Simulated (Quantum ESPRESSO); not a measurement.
## SrW (Pm-3m): what goes wrong in a phonon run

Wanted: the program's answer to mistakes in the inputs for SrW (Pm-3m).

Method: DFT LDA, scalar-relativistic, plane waves, PseudoDojo norm-conserving pseudopotentials, in Quantum ESPRESSO 7.5.

The structure was built from a prototype and need not be the compound's stable phase.

### 1. Set-up

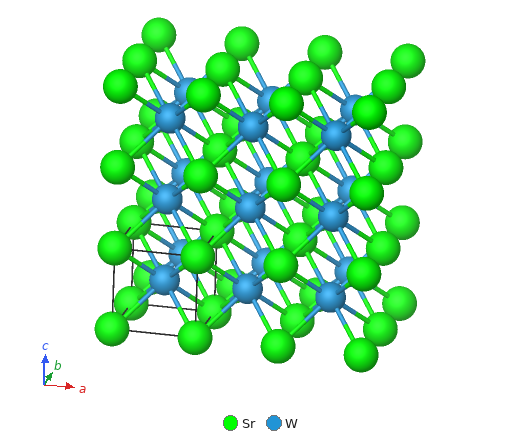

The cell as given, slightly off an axis (strontium green, tungsten blue). 3×2×3 cells are drawn. Some periodic images of atoms are drawn too.

### 2. Ground state

Perturbation theory inherits every error of the wavefunctions, so the threshold is set near the limit of the arithmetic. Occupations are smeared.

Input file scf.in:

```
&control
   calculation = 'scf'
   prefix = 'x'
   outdir = './tmp'
   pseudo_dir = './pseudo'
   tprnfor = .true.
   tstress = .true.
/
&system
   ibrav = 0
   nat = 2
   ntyp = 2
   ecutwfc = 70.0
   occupations = 'smearing'
   smearing = 'mp'
   degauss = 0.02
/
&electrons
   conv_thr = 1.0d-12
   mixing_beta = 0.7
   electron_maxstep = 100
/
ATOMIC_SPECIES
 Sr     87.6200  Sr.upf
 W     183.8400  W.upf
CELL_PARAMETERS angstrom
     3.563210108    0.000000000    0.000000000
     0.000000000    3.563210108    0.000000000
     0.000000000    0.000000000    3.563210108
ATOMIC_POSITIONS crystal
 Sr     0.000000000   0.000000000   0.000000000
 W      0.500000000   0.500000000   0.500000000
K_POINTS automatic
 8 8 8 0 0 0
```

The run is started by

```bash
OMP_NUM_THREADS=1 mpirun -n 4 pw.x -nk 4 -in scf.in > scf.out
```

The program printed:

```text
[banners, grids, parts of the stress and lines that vanish by symmetry left out]
Program PWSCF v.7.5
     Message from routine setup:
     using ibrav=0 with symmetry is DISCOURAGED, use correct ibrav instead
[...]
kinetic-energy cutoff     =      70.0000  Ry
     charge density cutoff     =     280.0000  Ry
     scf convergence threshold =      1.0E-12
[...]
Exchange-correlation= SLA  PW   NOGX NOGC
                           (   1   4   0   0   0   0   0)
[...]
48 Sym. Ops., with inversion, found
[...]
number of k points=    35  Methfessel-Paxton smearing, width (Ry)=  0.0200
[...]
End of self-consistent calculation
[...]
the Fermi energy is    13.5878 ev
!    total energy              =    -220.08101157 Ry
[...]
convergence has been achieved in  12 iterations
[...]
atom    1 type  1   force =     0.00000000    0.00000000    0.00000000
     atom    2 type  2   force =     0.00000000    0.00000000    0.00000000
     Total force =     0.000000     Total SCF correction =     0.000000
[...]
total   stress  (Ry/bohr**3)                   (kbar)     P=        0.04
[...]
XML data file, charge density, pseudopotentials, collected wavefunctions

   JOB DONE.
```

Elapsed: 9.3 s, on 4 MPI ranks of Arm Neoverse V1, shared host; 37 s of CPU time.

Read from the output:

- volume per atom: 22.62 Å³
- pressure: 0.004 GPa
- gap on the k-mesh: 0 eV

The cell stands at 0.004 GPa, close enough for phonons.

### 3. Linear response on the mesh

Linear response treats each wavevector in the unit cell, with no supercell; the 2×2×2 mesh fixes the range of the force constants to be had.

Input file ph.in:

```
phonons
&inputph
   prefix = 'x'
   outdir = './tmp'
   fildyn = 'x.dyn'
   tr2_ph = 1.0d-18
   alpha_mix(1) = 0.4
   nmix_ph = 8
   ldisp = .true.
   nq1 = 2
   nq2 = 2
   nq3 = 2
/
```

The run is started by

```bash
OMP_NUM_THREADS=1 mpirun -n 4 ph.x -nk 4 -in ph.in > ph.out
```

The program printed:

```text
[banners, grids, parts of the stress and lines that vanish by symmetry left out]
[banner, memory and clock lines left out]
Program PHONON v.7.5

     ./tmp/x.save/

     IMPORTANT: XC functional enforced from input :
     Exchange-correlation= PW
                           (   1   4   0   0   0   0   0)
     Any further DFT definition will be discarded
     Please, verify this is what you really want

     G-vector sticks info

     Reading collected, re-writing distributed wavefunctions in ./tmp/

     Dynamical matrices for ( 2, 2, 2)  uniform grid of q-points
     (   4 q-points):
       N         xq(1)         xq(2)         xq(3)
       1   0.000000000   0.000000000   0.000000000
       2   0.000000000   0.000000000  -0.500000000
       3   0.000000000  -0.500000000  -0.500000000
       4  -0.500000000  -0.500000000  -0.500000000

     Number and degeneracy of irreps per q-point
       N         xq(1)         xq(2)         xq(3)   N irreps
       1   0.000000000   0.000000000   0.000000000       2
        3   3
       2   0.000000000   0.000000000  -0.500000000       4
        1   2   1   2
       3   0.000000000  -0.500000000  -0.500000000       4
        1   1   2   2
       4  -0.500000000  -0.500000000  -0.500000000       2
        3   3

     Calculation of q =    0.0000000   0.0000000   0.0000000

     phonons

     bravais-lattice index     =            0
     lattice parameter (alat)  =       6.7335  a.u.
     unit-cell volume          =     305.2958 (a.u.)^3
     number of atoms/cell      =            2
     number of atomic types    =            2
     kinetic-energy cut-off    =      70.0000  Ry
     charge density cut-off    =     280.0000  Ry
     convergence threshold     =      1.0E-18
     beta                      =       0.4000
     number of iterations used =            8
     Exchange-correlation= PW
                           (   1   4   0   0   0   0   0)

     celldm(1)=    6.73349  celldm(2)=    0.00000  celldm(3)=    0.00000
     celldm(4)=    0.00000  celldm(5)=    0.00000  celldm(6)=    0.00000

     crystal axes: (cart. coord. in units of alat)
               a(1) = (  1.0000  0.0000  0.0000 )
               a(2) = (  0.0000  1.0000  0.0000 )
               a(3) = (  0.0000  0.0000  1.0000 )

     reciprocal axes: (cart. coord. in units 2 pi/alat)
               b(1) = (  1.0000  0.0000  0.0000 )
               b(2) = (  0.0000  1.0000  0.0000 )
               b(3) = (  0.0000  0.0000  1.0000 )

     Atoms inside the unit cell:

     Cartesian axes

     site n.  atom      mass           positions (alat units)
        1  Sr     87.6200   tau(    1) = (    0.00000    0.00000    0.00000  )
        2  W     183.8400   tau(    2) = (    0.50000    0.50000    0.50000  )

     Computing dynamical matrix for
                    q = (   0.0000000   0.0000000   0.0000000 )

     49 Sym.Ops. (with q -> -q+G )

     G cutoff =  321.5725  (  24111 G-vectors)     FFT grid: ( 36, 36, 36)

     number of k points=    35  Methfessel-Paxton smearing, width (Ry)=  0.0200

     PseudoPot. # 1 for Sr read from file:
     ./pseudo/Sr.upf
     Pseudo is Norm-conserving + core correction, Zval = 10.0
     Using radial grid of 1812 points,  6 beta functions with:
                l(1) =   0
                l(2) =   0
                l(3) =   1
                l(4) =   1
                l(5) =   2
                l(6) =   2

     PseudoPot. # 2 for W  read from file:
     ./pseudo/W.upf
     Pseudo is Norm-conserving + core correction, Zval = 14.0
     Using radial grid of 1380 points,  8 beta functions with:
                l(1) =   0
                l(2) =   0
                l(3) =   1
                l(4) =   1
                l(5) =   2
                l(6) =   2
                l(7) =   3
                l(8) =   3

     Mode symmetry, O_h (m-3m)  point group:

     Atomic displacements:
     There are    2 irreducible representations

     Representation     1      3 modes -  To be done

     Representation     2      3 modes -  To be done

     Alpha used in Ewald sum =   2.7000

     Representation #   1 modes #   1   2   3

     Self-consistent Calculation
      iter #   1   av.it.:   7.1
      thresh= 1.000E-02 alpha_mix =  0.400 |ddv_scf|^2 =  4.459E-06
      iter #   2   av.it.:  11.5
      thresh= 2.112E-04 alpha_mix =  0.400 |ddv_scf|^2 =  5.608E-08
      iter #   3   av.it.:  11.6
      thresh= 2.368E-05 alpha_mix =  0.400 |ddv_scf|^2 =  6.779E-09
      iter #   4   av.it.:  11.8
      thresh= 8.234E-06 alpha_mix =  0.400 |ddv_scf|^2 =  2.612E-10
      iter #   5   av.it.:  12.6
      thresh= 1.616E-06 alpha_mix =  0.400 |ddv_scf|^2 =  1.473E-12
      iter #   6   av.it.:  12.7
      thresh= 1.214E-07 alpha_mix =  0.400 |ddv_scf|^2 =  1.146E-13
      iter #   7   av.it.:  12.7
      thresh= 3.386E-08 alpha_mix =  0.400 |ddv_scf|^2 =  9.130E-15
      iter #   8   av.it.:  13.0
      thresh= 9.555E-09 alpha_mix =  0.400 |ddv_scf|^2 =  4.121E-17
      iter #   9   av.it.:  12.2
      thresh= 6.420E-10 alpha_mix =  0.400 |ddv_scf|^2 =  2.307E-18
      iter #  10   av.it.:  12.4
      thresh= 1.519E-10 alpha_mix =  0.400 |ddv_scf|^2 =  2.867E-20

     End of self-consistent calculation

     Convergence has been achieved

     Representation #   2 modes #   4   5   6

     Self-consistent Calculation
      iter #   1   av.it.:   6.0
      thresh= 1.000E-02 alpha_mix =  0.400 |ddv_scf|^2 =  1.298E-06
      iter #   2   av.it.:  11.2
      thresh= 1.139E-04 alpha_mix =  0.400 |ddv_scf|^2 =  2.562E-08
      iter #   3   av.it.:  11.3
      thresh= 1.601E-05 alpha_mix =  0.400 |ddv_scf|^2 =  3.761E-09
      iter #   4   av.it.:  11.7
      thresh= 6.133E-06 alpha_mix =  0.400 |ddv_scf|^2 =  1.908E-10
[...]
End of self-consistent calculation

     Convergence has been achieved

     Number of q in the star =    1
     List of q in the star:
          1   0.000000000   0.000000000   0.000000000

     Diagonalizing the dynamical matrix

     q = (    0.000000000   0.000000000   0.000000000 )

 **************************************************************************
     freq (    1) =      -0.023075 [THz] =      -0.769711 [cm-1]
     freq (    2) =      -0.023075 [THz] =      -0.769711 [cm-1]
     freq (    3) =      -0.023075 [THz] =      -0.769711 [cm-1]
     freq (    4) =       5.077679 [THz] =     169.373154 [cm-1]
     freq (    5) =       5.077679 [THz] =     169.373154 [cm-1]
     freq (    6) =       5.077679 [THz] =     169.373154 [cm-1]
 **************************************************************************

     Mode symmetry, O_h (m-3m)  point group:

     freq (   1-   3) =         -0.8  [cm-1]   --> T_1u G_15  G_4- I
     freq (   4-   6) =        169.4  [cm-1]   --> T_1u G_15  G_4- I

     Calculation of q =    0.0000000   0.0000000  -0.5000000
     [... set-up and bands at k+q left out ...]

     Mode symmetry, D_4h(4/mmm) point group:

     Atomic displacements:
     There are    4 irreducible representations

     Representation     1      1 modes -  To be done

     Representation     2      2 modes -  To be done

     Representation     3      1 modes -  To be done

     Representation     4      2 modes -  To be done

     Message from routine init_vloc:
     Interpolation table for Vloc re-allocated

     Alpha used in Ewald sum =   2.7000

     Representation #   1 mode #   1

     Self-consistent Calculation

[...]
End of self-consistent calculation

     Convergence has been achieved

     Representation #   2 modes #   2   3

     Self-consistent Calculation

[...]
End of self-consistent calculation

     Convergence has been achieved

     Representation #   3 mode #   4

     Self-consistent Calculation

[...]
End of self-consistent calculation

     Convergence has been achieved

     Representation #   4 modes #   5   6

     Self-consistent Calculation

[...]
End of self-consistent calculation

     Convergence has been achieved

     Number of q in the star =    3
     List of q in the star:
          1   0.000000000   0.000000000  -0.500000000
          2   0.000000000  -0.500000000   0.000000000
          3  -0.500000000   0.000000000   0.000000000

     Diagonalizing the dynamical matrix

     q = (    0.000000000   0.000000000  -0.500000000 )

 **************************************************************************
     freq (    1) =      -3.298403 [THz] =    -110.022873 [cm-1]
     freq (    2) =       2.313192 [THz] =      77.159781 [cm-1]
     freq (    3) =       2.313192 [THz] =      77.159781 [cm-1]
     freq (    4) =       3.852611 [THz] =     128.509279 [cm-1]
     freq (    5) =       3.852611 [THz] =     128.509279 [cm-1]
     freq (    6) =       5.096573 [THz] =     170.003376 [cm-1]
 **************************************************************************

     Mode symmetry, D_4h(4/mmm) point group:

     freq (   1-   1) =       -110.0  [cm-1]   --> A_1g X_1  M_1
     freq (   2-   3) =         77.2  [cm-1]   --> E_g  X_5  M_5
     freq (   4-   5) =        128.5  [cm-1]   --> E_u  X_5' M_5'
     freq (   6-   6) =        170.0  [cm-1]   --> A_2u X_4' M_4'

     Calculation of q =    0.0000000  -0.5000000  -0.5000000
     [... set-up and bands at k+q left out ...]

     Mode symmetry, D_4h(4/mmm) point group:

     Atomic displacements:
     There are    4 irreducible representations

     Representation     1      1 modes -  To be done

     Representation     2      1 modes -  To be done

     Representation     3      2 modes -  To be done

     Representation     4      2 modes -  To be done

     Alpha used in Ewald sum =   2.7000

     Representation #   1 mode #   1

     Self-consistent Calculation

[...]
End of self-consistent calculation

     Convergence has been achieved

     Representation #   2 mode #   2

     Self-consistent Calculation

[...]
End of self-consistent calculation

     Convergence has been achieved

     Representation #   3 modes #   3   4

     Self-consistent Calculation

[...]
End of self-consistent calculation

     Convergence has been achieved

     Representation #   4 modes #   5   6

     Self-consistent Calculation

[...]
End of self-consistent calculation

     Convergence has been achieved

     Number of q in the star =    3
     List of q in the star:
          1   0.000000000  -0.500000000  -0.500000000
          2  -0.500000000  -0.500000000   0.000000000
          3  -0.500000000   0.000000000  -0.500000000

     Diagonalizing the dynamical matrix

     q = (    0.000000000  -0.500000000  -0.500000000 )

 **************************************************************************
     freq (    1) =      -3.710036 [THz] =    -123.753465 [cm-1]
     freq (    2) =      -3.710036 [THz] =    -123.753465 [cm-1]
     freq (    3) =       2.687501 [THz] =      89.645392 [cm-1]
     freq (    4) =       2.755364 [THz] =      91.909063 [cm-1]
     freq (    5) =       5.214462 [THz] =     173.935745 [cm-1]
     freq (    6) =       5.214462 [THz] =     173.935745 [cm-1]
 **************************************************************************

     Mode symmetry, D_4h(4/mmm) point group:

     freq (   1-   2) =       -123.8  [cm-1]   --> E_u  X_5' M_5'
     freq (   3-   3) =         89.6  [cm-1]   --> A_2u X_4' M_4'
     freq (   4-   4) =         91.9  [cm-1]   --> B_1u X_2' M_2'
     freq (   5-   6) =        173.9  [cm-1]   --> E_u  X_5' M_5'

     Calculation of q =   -0.5000000  -0.5000000  -0.5000000
     [... set-up and bands at k+q left out ...]

     Mode symmetry, O_h (m-3m)  point group:

     Atomic displacements:
     There are    2 irreducible representations

     Representation     1      3 modes -  To be done

     Representation     2      3 modes -  To be done

     Alpha used in Ewald sum =   2.7000

     Representation #   1 modes #   1   2   3

     Self-consistent Calculation

[...]
End of self-consistent calculation

     Convergence has been achieved

     Representation #   2 modes #   4   5   6

     Self-consistent Calculation

[...]
iter #   4   av.it.:  11.5
      thresh= 9.764E-06 alpha_mix =  0.400 |ddv_scf|^2 =  3.580E-10

      iter #   5   av.it.:  12.2
      thresh= 1.892E-06 alpha_mix =  0.400 |ddv_scf|^2 =  5.081E-12

      iter #   6   av.it.:  12.1
      thresh= 2.254E-07 alpha_mix =  0.400 |ddv_scf|^2 =  4.325E-13

      iter #   7   av.it.:  12.4
      thresh= 6.577E-08 alpha_mix =  0.400 |ddv_scf|^2 =  4.151E-15

      iter #   8   av.it.:  13.2
      thresh= 6.443E-09 alpha_mix =  0.400 |ddv_scf|^2 =  1.619E-17

      iter #   9   av.it.:  12.1
      thresh= 4.023E-10 alpha_mix =  0.400 |ddv_scf|^2 =  4.322E-18

      iter #  10   av.it.:  12.8
      thresh= 2.079E-10 alpha_mix =  0.400 |ddv_scf|^2 =  2.248E-20

     End of self-consistent calculation

     Convergence has been achieved

     Number of q in the star =    1
     List of q in the star:
          1  -0.500000000  -0.500000000  -0.500000000

     Diagonalizing the dynamical matrix

     q = (   -0.500000000  -0.500000000  -0.500000000 )

 **************************************************************************
     freq (    1) =      -3.233623 [THz] =    -107.862052 [cm-1]
     freq (    2) =      -3.233623 [THz] =    -107.862052 [cm-1]
     freq (    3) =      -3.233623 [THz] =    -107.862052 [cm-1]
     freq (    4) =       4.458826 [THz] =     148.730428 [cm-1]
     freq (    5) =       4.458826 [THz] =     148.730428 [cm-1]
     freq (    6) =       4.458826 [THz] =     148.730428 [cm-1]
 **************************************************************************

     Mode symmetry, O_h (m-3m)  point group:

     freq (   1-   3) =       -107.9  [cm-1]   --> T_2g G_25' G_5+
     freq (   4-   6) =        148.7  [cm-1]   --> T_1u G_15  G_4-


[key lines of the parts left out:]
the Fermi energy is    13.5878 ev
```

Wall time 12 min (4 MPI ranks); 49 min of CPU time.

Numbers from this step:

```yaml
largest_acoustic_frequency_at_the_zone_centre_before_the_sum_rule: -0.77 cm⁻¹
highest_optical_zone_centre_mode_no_lo_to_term: 169.4 cm⁻¹
lowest_optical_zone_centre_mode: 169.4 cm⁻¹
lowest_mode_on_the_q_mesh_acoustic_ones_at_the_zone_centre_apart: -123.8 cm⁻¹
```

Frequencies (cm⁻¹) at each irreducible wavevector; negative means imaginary. Frequencies by wavevector:

```tsv
q (fractions)	star	mode 1	mode 2	mode 3	mode 4	mode 5	mode 6
0 0 0	1	-0.77	-0.77	-0.77	169.4	169.4	169.4
0 0 -0.5	3	-110	77.16	77.16	128.5	128.5	170
0 -0.5 -0.5	3	-123.8	-123.8	89.65	91.91	173.9	173.9
-0.5 -0.5 -0.5	1	-107.9	-107.9	-107.9	148.7	148.7	148.7
```

The acoustic modes at Γ come out as far as 0.8 cm⁻¹ from zero, where they should vanish, a small numerical error.

### 4. Response at one wavevector: a needlessly tight threshold

It starts from a fresh copy of the ground state of step 2.

Input file ph.in:

```
phonons
&inputph
   prefix = 'x'
   outdir = './tmp'
   fildyn = 'b.dyn'
   tr2_ph = 1.0d-30
   alpha_mix(1) = 0.4
   nmix_ph = 8
   niter_ph = 50
/
0.500000000000 0.000000000000 0.000000000000
```

The program printed:

```text
[banners, grids, parts of the stress and lines that vanish by symmetry left out]
[banner, memory and clock lines left out]
Program PHONON v.7.5

[...]
Exchange-correlation= PW
                           (   1   4   0   0   0   0   0)
[...]
kinetic-energy cutoff     =      70.0000  Ry
     charge density cutoff     =     280.0000  Ry
     Exchange-correlation= PW
                           (   1   4   0   0   0   0   0)
[...]
48 Sym. Ops., with inversion, found
[...]
number of k points=   150  Methfessel-Paxton smearing, width (Ry)=  0.0200
[...]
End of band structure calculation
[...]
the Fermi energy is    13.5878 ev
[...]
kinetic-energy cut-off    =      70.0000  Ry
     charge density cut-off    =     280.0000  Ry
     convergence threshold     =      1.0E-30
[...]
Exchange-correlation= PW
                           (   1   4   0   0   0   0   0)
[...]
q = (   0.5000000   0.0000000   0.0000000 )
     17 Sym.Ops. (with q -> -q+G )
     G cutoff =  321.5725  (  24111 G-vectors)     FFT grid: ( 36, 36, 36)
     number of k points=   150  Methfessel-Paxton smearing, width (Ry)=  0.0200
[...]
Mode symmetry, D_4h(4/mmm) point group:
[...]
Representation #   1 mode #   1
[...]
End of self-consistent calculation
     Convergence has been achieved
     Representation #   2 modes #   2   3
[...]
End of self-consistent calculation
     Convergence has been achieved
     Representation #   3 mode #   4
[...]
[... iterations left out ...]
      iter #   4   av.it.:   7.3
      thresh= 3.902E-03 alpha_mix =  0.400 |ddv_scf|^2 =  1.758E-05
```

The job ended after 4 min (4 MPI ranks).

The run was cut off at its time limit.

The fault: a needlessly tight threshold.

The extra iterations cost time; the tr2_ph of the sound run is enough.

### 5. Ground state: a cutoff far too low

scf.in, as its differences from that of step 2:

```diff
@@ -12,3 +12,3 @@
    ntyp = 2
-   ecutwfc = 70.0
+   ecutwfc = 6.0
    occupations = 'smearing'
@@ -18,5 +18,5 @@
 &electrons
-   conv_thr = 1.0d-12
+   conv_thr = 1.0d-10
    mixing_beta = 0.7
-   electron_maxstep = 100
+   electron_maxstep = 60
 /
```

The run is started by

```bash
OMP_NUM_THREADS=1 mpirun -n 4 pw.x -nk 4 -in scf.in > scf.out
```

The program printed:

```text
[banners, grids, parts of the stress and lines that vanish by symmetry left out]
[banner, memory and clock lines left out]
Program PWSCF v.7.5

[...]
kinetic-energy cutoff     =       6.0000  Ry
     charge density cutoff     =      24.0000  Ry
     scf convergence threshold =      1.0E-10
[...]
Exchange-correlation= SLA  PW   NOGX NOGC
                           (   1   4   0   0   0   0   0)
[...]
48 Sym. Ops., with inversion, found
[...]
number of k points=    35  Methfessel-Paxton smearing, width (Ry)=  0.0200
[...]
End of self-consistent calculation
[...]
the Fermi energy is    16.7884 ev
!    total energy              =    -204.94668433 Ry
[...]
convergence has been achieved in   9 iterations
[...]
atom    1 type  1   force =     0.00000000    0.00000000    0.00000000
     atom    2 type  2   force =     0.00000000    0.00000000    0.00000000
     Total force =     0.000000     Total SCF correction =     0.000000
[...]
total   stress  (Ry/bohr**3)                   (kbar)     P=    -8650.17
[...]
XML data file, charge density, pseudopotentials, collected wavefunctions
```

The job ended after 0.89 s (4 MPI ranks).

The run ended normally, but on settings that are not sound.

The fault: a cutoff far too low; the pressure is -865.0 GPa against 0.004 GPa in the sound run.

The basis can't describe the potentials; the cutoff belongs at or above the value recommended for the files.

(Continued in part 2 of 2.)

[Host names and launcher messages were left out of these logs when they were recorded.]

[Logs are printed without paths, hosts, clocks, repeated set-up lines and the standing remarks that a program may print on its own settings, such as how far it seeks lower states.]

[Hosts, paths, dates, database ids (printed as entryN), source tags and the programs' standing remarks are cut or masked in the printed files.]
